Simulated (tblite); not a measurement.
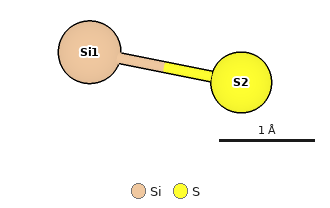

The structure as given in the input (ball-and-stick view, seen at a tilt; atoms are numbered from 1 in the order of the input).

**Geometry relaxation of SiS**

The run: geometry relaxation of SiS. Method and program: GFN2-xTB geometry optimisation, gas phase (tblite 0.8.0).

Input file
```
{"job": {"xc": "GFN2-xTB", "basis": "xTB", "kind": "relax"}, "charge": 0, "multiplicity": 1}
Si     0.863900    -0.012200    -0.010600
S     -0.852900     0.017300    -0.046000
```

The first line tells a small driver script what to run in tblite; the rest is the geometry in Å.

Launched with:
```bash
OMP_NUM_THREADS=1 python <driver script> task.json out
```

Log
```
step      E/eV     max force
  0    -132.34859   26.462
  1    -134.83906    2.550
  2    -134.91949    2.000
  3    -134.97284    1.713
  4    -135.00697    0.411
  5    -135.00972    0.065
  6    -135.00978    0.003
```

Trajectory as extended XYZ (Å, eV, eV/Å), 7 frames, from step=0 to step=6
```
2
Properties=species:S:1:pos:R:3:forces:R:3 step=0 energy=-132.34859
Si    0.8639   -0.0122   -0.0106   26.4520  -0.4550   0.5460
S    -0.8529    0.0173   -0.0460  -26.4520   0.4550  -0.5460
2
Properties=species:S:1:pos:R:3:forces:R:3 step=1 energy=-134.83906
Si    1.0638   -0.0157   -0.0064   -2.5490   0.0440  -0.0530
S    -1.0528    0.0207   -0.0502    2.5490  -0.0440   0.0530
2
Properties=species:S:1:pos:R:3:forces:R:3 step=2 energy=-134.91949
Si    1.0463   -0.0154   -0.0068   -1.9990   0.0340  -0.0410
S    -1.0352    0.0204   -0.0498    1.9990  -0.0340   0.0410
2
Properties=species:S:1:pos:R:3:forces:R:3 step=3 energy=-134.97284
Si    0.9824   -0.0143   -0.0081    1.7120  -0.0290   0.0350
S    -0.9714    0.0193   -0.0485   -1.7120   0.0290  -0.0350
2
Properties=species:S:1:pos:R:3:forces:R:3 step=4 energy=-135.00697
Si    1.0119   -0.0148   -0.0075   -0.4110   0.0070  -0.0080
S    -1.0008    0.0199   -0.0491    0.4110  -0.0070   0.0080
2
Properties=species:S:1:pos:R:3:forces:R:3 step=5 energy=-135.00972
Si    1.0061   -0.0147   -0.0076   -0.0650   0.0010  -0.0010
S    -0.9951    0.0198   -0.0490    0.0650  -0.0010   0.0010
2
Properties=species:S:1:pos:R:3:forces:R:3 step=6 energy=-135.00978
Si    1.0051   -0.0147   -0.0076    0.0030   0.0000   0.0000
S    -0.9941    0.0197   -0.0489   -0.0030   0.0000   0.0000
```

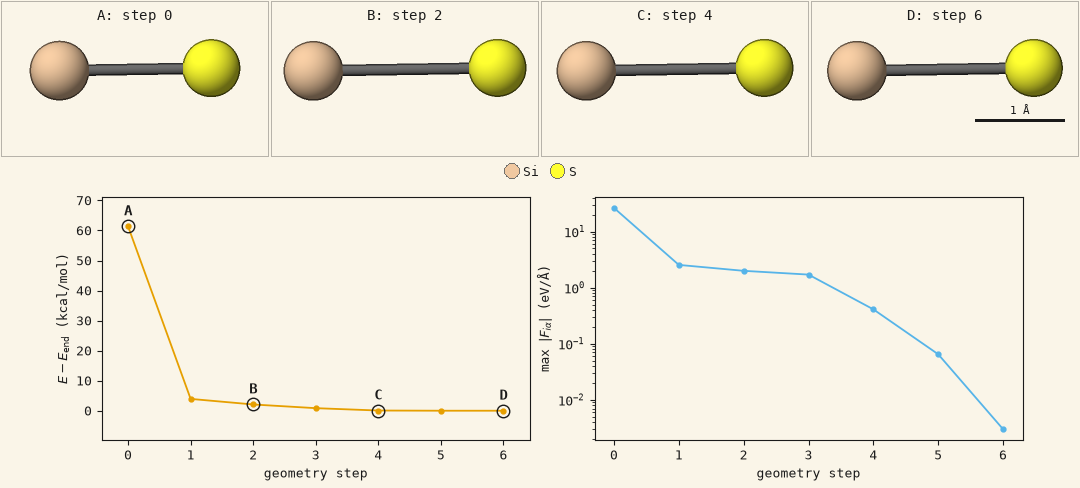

Frames of the relaxation (ball-and-stick view, seen at a tilt) above the curves, on which the letters mark them (steps are counted from 0).

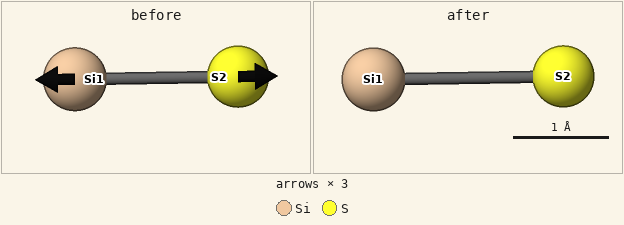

Before (left) and after (right) the relaxation, at one scale (ball-and-stick view, seen at a tilt). The black arrows give the displacements, magnified 3 times. The energy falls by 61.4 kcal/mol in 6 geometry steps. Largest force component: 26 eV/Å at the start, 0.003 eV/Å at the end. The largest moves after the best rigid fit, 0.14 Å, are those of Si1 and S2. By element the largest moves are Si 0.14 Å, S 0.14 Å. Among the contacts that change: Si1–S2 1.717 → 2.000 Å. (Atoms are counted from 1 in the order of the input.)

Key numbers

```csv
quantity,value
outcome,converged
total energy,−135.0098 eV
hardware,"1 CPU thread, shared host"
peak memory,0.18 GiB
```

The GFN2-xTB geometry optimisation behind this (2 atoms in its input) needed 0.04 s of wall time on one thread of AMD EPYC 7B13. The machine was shared, so the time is rough.
